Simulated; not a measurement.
# SiGe: crystal structure

SiGe in the orthorhombic space group Pmma, with a = 3.887 Å, b = 3.892 Å and c = 5.503 Å. This is the relaxed structure, by LDA.

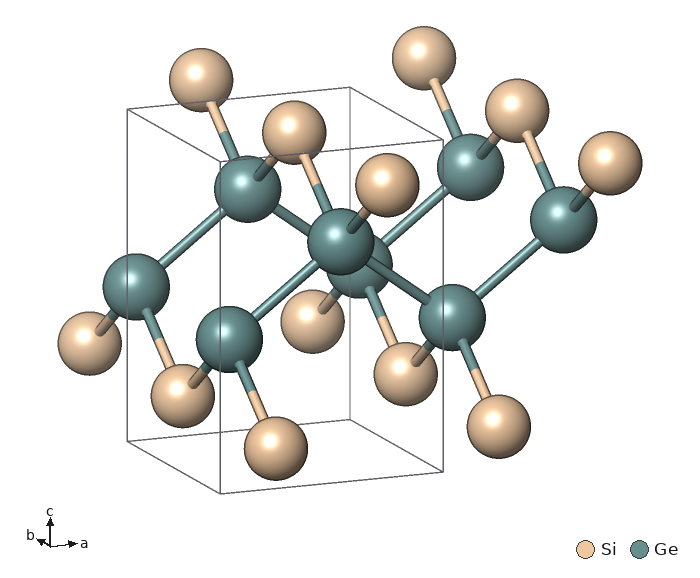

The frame is the conventional cell.

Each Si has two Ge and two Si neighbours, 2.35–2.38 Å away, at the corners of a tetrahedron. Each Ge has two Ge and two Si neighbours, 2.38–2.42 Å away, at the corners of a tetrahedron. Taken together, the bonds run through the whole crystal in three dimensions.

With 2 formula units in a cell of 83.2 Å³ the density is 4.02 g/cm³. This arrangement was built for the calculation; it isn't taken from a measured crystal.

Cost of the run (cell relaxation, LDA, SiGe, 4 atoms, k-mesh 8×8×6, cutoff 420 eV): 7.1 s of wall time on 4 threads of Arm Neoverse V1, shared host.
